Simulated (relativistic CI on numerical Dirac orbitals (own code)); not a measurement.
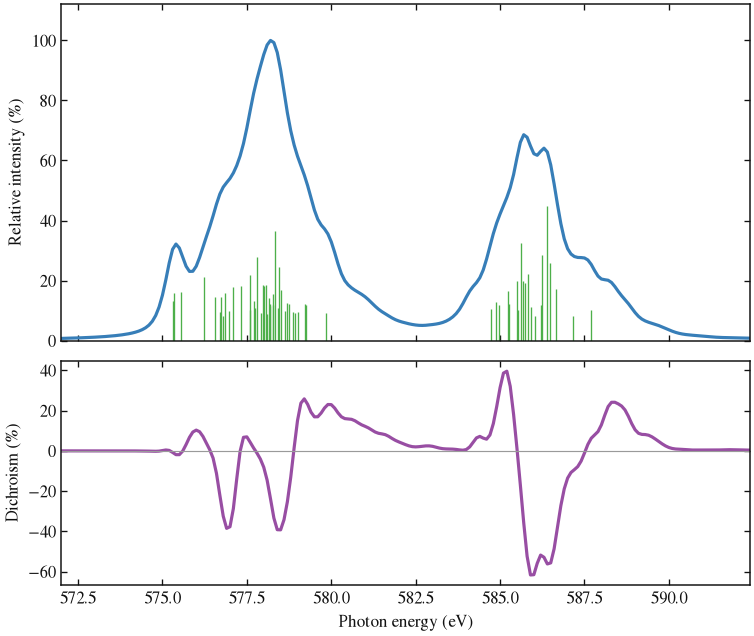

Computed core-level spectrum (absorption) of an ion of charge +2 in a field of D4h symmetry with 10Dq = 20,550, Ds = −860, Dt = 260 cm⁻¹. Sticks are the strongest transitions, on a scale of their own. Multiplet model: relativistic Dirac–Coulomb–Breit theory, one configuration a step, Slater integrals scaled by 0.8, 300 K, Voigt broadening (Lorentzian 0.4 eV, Gaussian 0.3 eV full widths), computed with a radial Dirac CI code. Dichroism is for the ground state at zero temperature, magnetised by an exchange field of 10 meV on Sz.

> Which element and which edge or line is it?

L₂,₃ X-ray absorption of Cr²⁺ (chromium, Z = 24), initial configuration [Ar] 3d⁴. The main maxima lie at 575.4 eV (32), 578.2 eV (100), 585.7 eV (69) and 586.3 eV (64), heights in % of the largest; the centroid is at 581.2 eV. The ground state has S = 1.03. The circular dichroism (Δm = −1 less Δm = +1) is largest at 585.9 eV, −62 % of the isotropic maximum. The magnetised ground state has ⟨Lz⟩ = 0.00 and ⟨Sz⟩ = −1.00.

Note: free-ion energies, so absolute edge positions are off by a few eV from solids.
